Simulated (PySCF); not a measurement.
C₂H₂F₄: geometry relaxation

C₂H₂F₄, SMILES FCC(F)(F)F, computed with HF/6-31G*, RHF (PySCF 2.14.0).

The geometry comes from this level: PBE0-D4/def2-TZVP symmetrised.

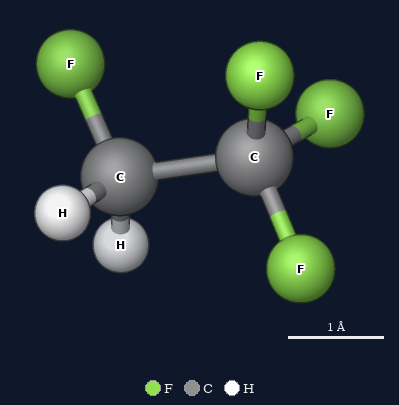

The structure as given in the input (ball-and-stick view, seen at a tilt).

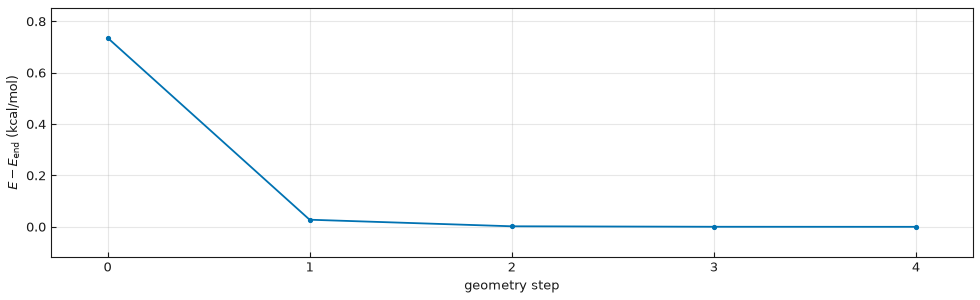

Progress of the relaxation, step by step (steps are counted from 0).

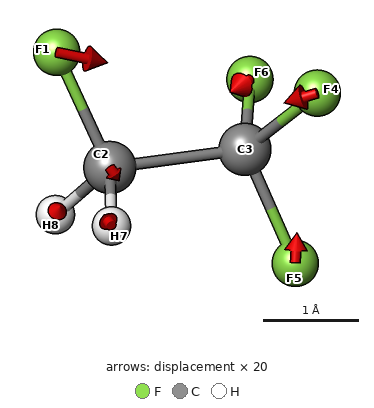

The starting structure with the displacements as red arrows, magnified 20 times (ball-and-stick view, seen at a tilt). The two geometries are laid on each other by the best rigid fit. The energy falls by 0.74 kcal/mol in 4 geometry steps. The largest force component goes from 0.77 to 0.0048 eV/Å. The largest move after the best rigid fit is that of F1, 0.030 Å. Largest moves by element: F 0.030 Å, H 0.011 Å, C 0.009 Å. Among the contacts that change: C3–F5 1.339 → 1.324 Å, C3–F4 1.332 → 1.318 Å, C2–H7 1.092 → 1.080 Å, F1–C2 1.364 → 1.355 Å. (Atoms are counted from 1 in the order of the input.)

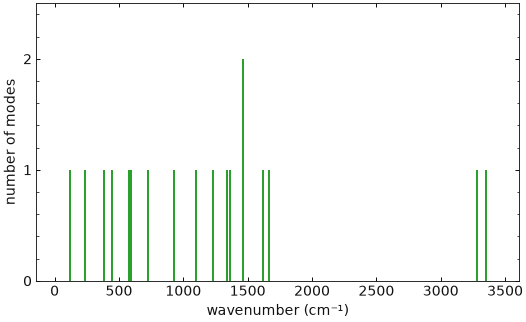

Harmonic vibrational wavenumbers from the force constants; neighbouring modes closer than 15 cm⁻¹ are counted in one stick. 18 modes from 117 to 3348 cm⁻¹, none imaginary.

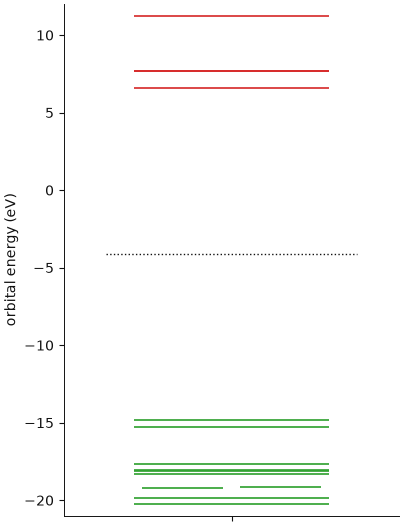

Orbital energies near the frontier; the dotted line parts filled from empty levels, and levels within 0.02 eV of each other stand side by side. Highest filled −14.85 eV, lowest empty 6.58 eV, 21.43 eV apart.

The input that produced these results follows, with the program's output.

**Input (job.py)**
```python
import numpy
from pyscf import gto, scf, symm
from pyscf.hessian import thermo
from pyscf.geomopt.geometric_solver import kernel as optimise

system = gto.M(
    atom=[
    ('F', (-0.366859, -1.827116, 0.642114)),
    ('C', (-0.353459, -1.058416, -0.484786)),
    ('C', (0.068941, 0.353684, -0.137586)),
    ('F', (1.291869, 0.390754, 0.389359)),
    ('F', (0.074841, 1.091184, -1.255186)),
    ('F', (-0.767131, 0.923054, 0.729859)),
    ('H', (0.359014, -1.468872, -1.203714)),
    ('H', (-1.355164, -1.025716, -0.920238)),
],
    charge=0,
    basis='6-31g*',
    verbose=3,
    max_memory=1860,
)

myscf = scf.RHF(system)
myscf.conv_tol = 1e-10
converged, mol_eq = optimise(myscf, maxsteps=80)
print('converged:', converged)
print(mol_eq.tostring())

myscf.reset(mol_eq)
system = mol_eq
myscf.kernel()
e_final = myscf.e_tot
print('Final energy', e_final)
hess = myscf.Hessian().kernel()
modes = thermo.harmonic_analysis(system, hess)
print('frequencies (1/cm)', numpy.round(modes['freq_wavenumber'], 1))
symm.geom.TOLERANCE = 1e-3  # for the symmetry number
th = thermo.thermo(myscf, modes['freq_au'], 298.15, 101325)
thermo.dump_thermo(system, th)
```

Command:
```bash
OMP_NUM_THREADS=1 python job.py
```

**What the program printed**
```
#|     Arguments passed to driver run_optimizer():      |#
customengine              <pyscf.geomopt.geometric_solver.PySCFEngine object>
maxiter                   80
----------------------------------------------------------
Custom engine selected.
Bonds will be generated from interatomic distances less than 1.20 times sum of covalent radii
24 internal coordinates being used (instead of 24 Cartesians)
Internal coordinate system (atoms numbered from 1):
Distance 1-2
Distance 2-3
Distance 2-7
Distance 2-8
Distance 3-4
Distance 3-5
Distance 3-6
Angle 1-2-3
Angle 1-2-7
Angle 1-2-8
Angle 3-2-7
Angle 3-2-8
Angle 7-2-8
Angle 2-3-4
Angle 2-3-5
Angle 2-3-6
Angle 4-3-5
Angle 4-3-6
Angle 5-3-6
Dihedral 1-2-3-4
Dihedral 1-2-3-5
Dihedral 1-2-3-6
Dihedral 7-2-3-4
Dihedral 7-2-3-5
Dihedral 7-2-3-6
Dihedral 8-2-3-4
Dihedral 8-2-3-5
Dihedral 8-2-3-6
Translation-X 1-8
Translation-Y 1-8
Translation-Z 1-8
Rotation-A 1-8
Rotation-B 1-8
Rotation-C 1-8
<class 'geometric.internal.Distance'> : 7
<class 'geometric.internal.Angle'> : 12
<class 'geometric.internal.Dihedral'> : 9
<class 'geometric.internal.TranslationX'> : 1
<class 'geometric.internal.TranslationY'> : 1
<class 'geometric.internal.TranslationZ'> : 1
<class 'geometric.internal.RotationA'> : 1
<class 'geometric.internal.RotationB'> : 1
<class 'geometric.internal.RotationC'> : 1
> ===== Optimization Info: ====
> Job type: Energy minimization
> Maximum number of optimization cycles: 80
> Initial / maximum trust radius (Angstrom): 0.100 / 0.300
> Convergence Criteria:
> Will converge when all 5 criteria are reached:
>  |Delta-E| < 1.00e-06
>  RMS-Grad  < 3.00e-04
>  Max-Grad  < 4.50e-04
>  RMS-Disp  < 1.20e-03
>  Max-Disp  < 1.80e-03
> === End Optimization Info ===

Geometry optimization cycle 1
Cartesian coordinates (Angstrom)
 Atom        New coordinates             dX        dY        dZ
   F  -0.366859  -1.827116   0.642114    0.000000  0.000000  0.000000
   C  -0.353459  -1.058416  -0.484786    0.000000  0.000000  0.000000
   C   0.068941   0.353684  -0.137586    0.000000  0.000000  0.000000
   F   1.291869   0.390754   0.389359    0.000000  0.000000 -0.000000
   F   0.074841   1.091184  -1.255186    0.000000  0.000000  0.000000
   F  -0.767131   0.923054   0.729859    0.000000 -0.000000  0.000000
   H   0.359014  -1.468872  -1.203714    0.000000  0.000000  0.000000
   H  -1.355164  -1.025716  -0.920238    0.000000  0.000000  0.000000

WARN: Mole.unit (angstrom) is changed to Bohr

converged SCF energy = -474.652508227885
--------------- RHF_Scanner gradients ---------------
         x                y                z
0 F    -0.0008068571    -0.0075657374     0.0077317883
1 C     0.0016759107     0.0015897386     0.0044801369
2 C    -0.0028472677    -0.0086823465    -0.0049213079
3 F     0.0150558611     0.0000503569     0.0068626681
4 F    -0.0000016974     0.0091926295    -0.0144568756
5 F    -0.0105545341     0.0067658907     0.0112867147
6 H     0.0061321377    -0.0025125433    -0.0066771699
7 H    -0.0086535531     0.0011620115    -0.0043059547
----------------------------------------------
cycle 1: E = -474.652508228  dE = -474.653  norm(grad) = 0.0358596
Step    0 : Gradient = 1.268e-02/1.713e-02 (rms/max) Energy = -474.6525082279
Hessian Eigenvalues: 2.30000e-02 5.00000e-02 5.00000e-02 ... 5.74254e-01 5.89101e-01 5.90030e-01

Geometry optimization cycle 2
Cartesian coordinates (Angstrom)
 Atom        New coordinates             dX        dY        dZ
   F  -0.359679  -1.797765   0.636608    0.007180  0.029351 -0.005506
   C  -0.353180  -1.051073  -0.492100    0.000279  0.007343 -0.007314
   C   0.067098   0.346977  -0.137660   -0.001843 -0.006707 -0.000074
   F   1.276403   0.382392   0.383519   -0.015466 -0.008362 -0.005840
   F   0.075610   1.082913  -1.237330    0.000769 -0.008271  0.017856
   F  -0.760006   0.908996   0.719986    0.007125 -0.014058 -0.009873
   H   0.349435  -1.465977  -1.196444   -0.009579  0.002895  0.007270
   H  -1.343629  -1.027907  -0.916757    0.011535 -0.002191  0.003481
converged SCF energy = -474.653637190984
--------------- RHF_Scanner gradients ---------------
         x                y                z
0 F     0.0001872470     0.0017784573    -0.0018047690
1 C     0.0000157260     0.0008277390    -0.0007551722
2 C    -0.0009520450    -0.0042456003     0.0003411309
3 F    -0.0004693612     0.0012930758    -0.0004638280
4 F     0.0000268891    -0.0009570947     0.0017786064
5 F     0.0008183304     0.0009625205    -0.0006722016
6 H    -0.0007190219     0.0003955518     0.0009469156
7 H     0.0010922356    -0.0000546494     0.0006293179
----------------------------------------------
cycle 2: E = -474.653637191  dE = -0.00112896  norm(grad) = 0.00617709
Step    1 : Displace = 1.760e-02/3.071e-02 (rms/max) Trust = 1.000e-01 (=) Grad = 2.184e-03/4.364e-03 (rms/max) E (change) = -474.6536371910 (-1.129e-03) Quality = 0.888
Hessian Eigenvalues: 2.30000e-02 5.00000e-02 5.00000e-02 ... 5.77715e-01 5.89565e-01 6.03558e-01

Geometry optimization cycle 3
Cartesian coordinates (Angstrom)
 Atom        New coordinates             dX        dY        dZ
   F  -0.359882  -1.799863   0.639132   -0.000203 -0.002099  0.002524
   C  -0.352921  -1.051197  -0.490643    0.000259 -0.000123  0.001457
   C   0.067893   0.351646  -0.139808    0.000795  0.004669 -0.002147
   F   1.276562   0.379028   0.383606    0.000158 -0.003364  0.000087
   F   0.076631   1.088617  -1.240309    0.001021  0.005704 -0.002979
   F  -0.761682   0.906153   0.720450   -0.001676 -0.002843  0.000464
   H   0.349876  -1.467061  -1.196295    0.000441 -0.001084  0.000148
   H  -1.344424  -1.028767  -0.916311   -0.000795 -0.000860  0.000446
converged SCF energy = -474.653677995965
--------------- RHF_Scanner gradients ---------------
         x                y                z
0 F    -0.0000748057    -0.0001944452    -0.0001545282
1 C     0.0001039493     0.0001684882     0.0004220913
2 C     0.0002110182     0.0006585084     0.0000864765
3 F    -0.0002860336    -0.0004146986     0.0000811993
4 F    -0.0001005191     0.0000542858    -0.0007111528
5 F     0.0000413938    -0.0004930146     0.0000505810
6 H    -0.0001388642     0.0001555149     0.0001410429
7 H     0.0002438613     0.0000653611     0.0000842900
----------------------------------------------
cycle 3: E = -474.653677996  dE = -4.0805e-05  norm(grad) = 0.0013896
Step    2 : Displace = 3.673e-03/6.516e-03 (rms/max) Trust = 1.414e-01 (+) Grad = 4.913e-04/7.203e-04 (rms/max) E (change) = -474.6536779960 (-4.080e-05) Quality = 0.837
Hessian Eigenvalues: 2.30000e-02 5.00000e-02 5.00000e-02 ... 5.75046e-01 5.89571e-01 6.29543e-01

Geometry optimization cycle 4
Cartesian coordinates (Angstrom)
 Atom        New coordinates             dX        dY        dZ
   F  -0.359746  -1.799517   0.639458    0.000137  0.000346  0.000327
   C  -0.353258  -1.052049  -0.491344   -0.000337 -0.000852 -0.000701
   C   0.067855   0.351273  -0.139433   -0.000038 -0.000373  0.000375
   F   1.277001   0.380327   0.383457    0.000439  0.001299 -0.000149
   F   0.077199   1.089706  -1.238545    0.000567  0.001088  0.001764
   F  -0.761453   0.907526   0.720317    0.000230  0.001373 -0.000133
   H   0.349773  -1.468572  -1.197098   -0.000103 -0.001511 -0.000803
   H  -1.345320  -1.030137  -0.916990   -0.000896 -0.001370 -0.000679
converged SCF energy = -474.653680995489
--------------- RHF_Scanner gradients ---------------
         x                y                z
0 F    -0.0000175100    -0.0000826005     0.0000360559
1 C    -0.0000177734    -0.0001500216     0.0001039538
2 C     0.0000137199    -0.0000915282     0.0001441523
3 F     0.0000217248     0.0001207282    -0.0000368850
4 F     0.0000325678     0.0001428429    -0.0000206128
5 F     0.0000190326     0.0001230359    -0.0000305154
6 H     0.0000599557    -0.0000524679    -0.0001124041
7 H    -0.0001117174    -0.0000099888    -0.0000837445
----------------------------------------------
cycle 4: E = -474.653680995  dE = -2.99952e-06  norm(grad) = 0.000405843
Step    3 : Displace = 1.432e-03/2.147e-03 (rms/max) Trust = 2.000e-01 (+) Grad = 1.435e-04/1.834e-04 (rms/max) E (change) = -474.6536809955 (-3.000e-06) Quality = 0.769
Hessian Eigenvalues: 2.30000e-02 5.00000e-02 5.00000e-02 ... 5.71492e-01 5.89482e-01 6.05029e-01

Geometry optimization cycle 5
Cartesian coordinates (Angstrom)
 Atom        New coordinates             dX        dY        dZ
   F  -0.359486  -1.798635   0.639583    0.000260  0.000882  0.000124
   C  -0.353205  -1.051723  -0.491499    0.000053  0.000326 -0.000155
   C   0.067799   0.351168  -0.139564   -0.000056 -0.000105 -0.000131
   F   1.276885   0.379642   0.383496   -0.000117 -0.000685  0.000039
   F   0.077089   1.089371  -1.238695   -0.000110 -0.000334 -0.000149
   F  -0.761663   0.906881   0.720368   -0.000211 -0.000644  0.000051
   H   0.349838  -1.468282  -1.196980    0.000065  0.000290  0.000119
   H  -1.345204  -1.029866  -0.916888    0.000116  0.000271  0.000102
converged SCF energy = -474.65368136122
--------------- RHF_Scanner gradients ---------------
         x                y                z
0 F     0.0000083315     0.0000496419    -0.0000282152
1 C    -0.0000055732    -0.0000319431     0.0000198310
2 C     0.0000174209    -0.0000141407     0.0000924950
3 F     0.0000094941    -0.0000023829    -0.0000151071
4 F    -0.0000113537    -0.0000245752    -0.0000259151
5 F    -0.0000169796     0.0000050058    -0.0000088589
6 H     0.0000099736     0.0000064189    -0.0000185299
7 H    -0.0000113135     0.0000119753    -0.0000156997
----------------------------------------------
cycle 5: E = -474.653681361  dE = -3.65732e-07  norm(grad) = 0.000130213
Step    4 : Displace = 5.381e-04/9.275e-04 (rms/max) Trust = 2.828e-01 (+) Grad = 4.604e-05/9.518e-05 (rms/max) E (change) = -474.6536813612 (-3.657e-07) Quality = 0.927
Hessian Eigenvalues: 2.30000e-02 5.00000e-02 5.00000e-02 ... 5.71492e-01 5.89482e-01 6.05029e-01
Converged! =D

converged: True
F          -0.35948626       -1.79863542        0.63958287
C          -0.35320492       -1.05172282       -0.49149861
C           0.06779917        0.35116782       -0.13956423
F           1.27688473        0.37964201        0.38349624
F           0.07708879        1.08937144       -1.23869456
F          -0.76166320        0.90688123        0.72036801
H           0.34983757       -1.46828237       -1.19697972
H          -1.34520387       -1.02986589       -0.91688799
converged SCF energy = -474.65368136122
Final energy -474.6536813612196
frequencies (1/cm) [ 117.1  232.7  381.8  445.5  576.6  593.3  722.1  928.2 1096.7 1232.5
 1342.3 1362.1 1461.3 1472.3 1620.9 1663.9 3285.6 3348.5]
temperature 298.1500 [K]
pressure 101325.00 [Pa]
Rotational constants [GHz] 5.48951 2.86880 2.82857
Symmetry number 1
Zero-point energy (ZPE) 0.04985 [Eh]   130890.699 [J/mol]
                           tot       elec      trans        rot        vib
Entropy [J/mol/K]       311.912      0.000    166.431    110.379     35.102
Cv [J/mol/K]             70.797      0.000     12.472     12.472     45.854
Cp [J/mol/K]             79.111      0.000     20.786     12.472     45.854
Internal energy [J/mol]                      3718.434   3718.434 137121.601
Internal energy [Eh]   -474.59862  -474.65368
Enthalpy [J/mol]                             6197.391   3718.434 137121.601
Enthalpy [Eh]          -474.59768
Gibbs free energy [J/mol]                  -43423.986 -29191.134 126655.961
Gibbs free energy [Eh] -474.63310
```

**Trajectory as extended XYZ (Å, eV, eV/Å), 5 frames, from step=0 to step=4**
```
8
Properties=species:S:1:pos:R:3:forces:R:3 step=0 energy=-12915.95273
F    -0.3669   -1.8271    0.6421    0.0415   0.3890  -0.3976
C    -0.3535   -1.0584   -0.4848   -0.0862  -0.0817  -0.2304
C     0.0689    0.3537   -0.1376    0.1464   0.4465   0.2531
F     1.2919    0.3908    0.3894   -0.7742  -0.0026  -0.3529
F     0.0748    1.0912   -1.2552    0.0001  -0.4727   0.7434
F    -0.7671    0.9231    0.7299    0.5427  -0.3479  -0.5804
H     0.3590   -1.4689   -1.2037   -0.3153   0.1292   0.3434
H    -1.3552   -1.0257   -0.9202    0.4450  -0.0598   0.2214
8
Properties=species:S:1:pos:R:3:forces:R:3 step=1 energy=-12915.98345
F    -0.3597   -1.7978    0.6366   -0.0096  -0.0915   0.0928
C    -0.3532   -1.0511   -0.4921   -0.0008  -0.0426   0.0388
C     0.0671    0.3470   -0.1377    0.0490   0.2183  -0.0175
F     1.2764    0.3824    0.3835    0.0241  -0.0665   0.0239
F     0.0756    1.0829   -1.2373   -0.0014   0.0492  -0.0915
F    -0.7600    0.9090    0.7200   -0.0421  -0.0495   0.0346
H     0.3494   -1.4660   -1.1964    0.0370  -0.0203  -0.0487
H    -1.3436   -1.0279   -0.9168   -0.0562   0.0028  -0.0324
8
Properties=species:S:1:pos:R:3:forces:R:3 step=2 energy=-12915.98457
F    -0.3599   -1.7999    0.6391    0.0038   0.0100   0.0079
C    -0.3529   -1.0512   -0.4906   -0.0053  -0.0087  -0.0217
C     0.0679    0.3516   -0.1398   -0.0109  -0.0339  -0.0044
F     1.2766    0.3790    0.3836    0.0147   0.0213  -0.0042
F     0.0766    1.0886   -1.2403    0.0052  -0.0028   0.0366
F    -0.7617    0.9062    0.7205   -0.0021   0.0254  -0.0026
H     0.3499   -1.4671   -1.1963    0.0071  -0.0080  -0.0073
H    -1.3444   -1.0288   -0.9163   -0.0125  -0.0034  -0.0043
8
Properties=species:S:1:pos:R:3:forces:R:3 step=3 energy=-12915.98465
F    -0.3597   -1.7995    0.6395    0.0009   0.0042  -0.0019
C    -0.3533   -1.0520   -0.4913    0.0009   0.0077  -0.0053
C     0.0679    0.3513   -0.1394   -0.0007   0.0047  -0.0074
F     1.2770    0.3803    0.3835   -0.0011  -0.0062   0.0019
F     0.0772    1.0897   -1.2385   -0.0017  -0.0073   0.0011
F    -0.7615    0.9075    0.7203   -0.0010  -0.0063   0.0016
H     0.3498   -1.4686   -1.1971   -0.0031   0.0027   0.0058
H    -1.3453   -1.0301   -0.9170    0.0057   0.0005   0.0043
8
Properties=species:S:1:pos:R:3:forces:R:3 step=4 energy=-12915.98466
F    -0.3595   -1.7986    0.6396   -0.0004  -0.0026   0.0015
C    -0.3532   -1.0517   -0.4915    0.0003   0.0016  -0.0010
C     0.0678    0.3512   -0.1396   -0.0009   0.0007  -0.0048
F     1.2769    0.3796    0.3835   -0.0005   0.0001   0.0008
F     0.0771    1.0894   -1.2387    0.0006   0.0013   0.0013
F    -0.7617    0.9069    0.7204    0.0009  -0.0003   0.0005
H     0.3498   -1.4683   -1.1970   -0.0005  -0.0003   0.0010
H    -1.3452   -1.0299   -0.9169    0.0006  -0.0006   0.0008
```

**Key numbers**

```csv
quantity,value
outcome,converged
total energy,−474.653681 hartree
basis functions,88
HOMO,−14.85 eV
LUMO,6.58 eV
zero-point energy,0.049854 hartree
dipole moment,2.13 D
"wavenumbers, lowest and highest",117 and 3348 cm⁻¹
hardware,"1 thread of Arm Neoverse V2, 24 GiB of memory available, shared host"
wall time,82 s
peak memory,0.2 GiB
```
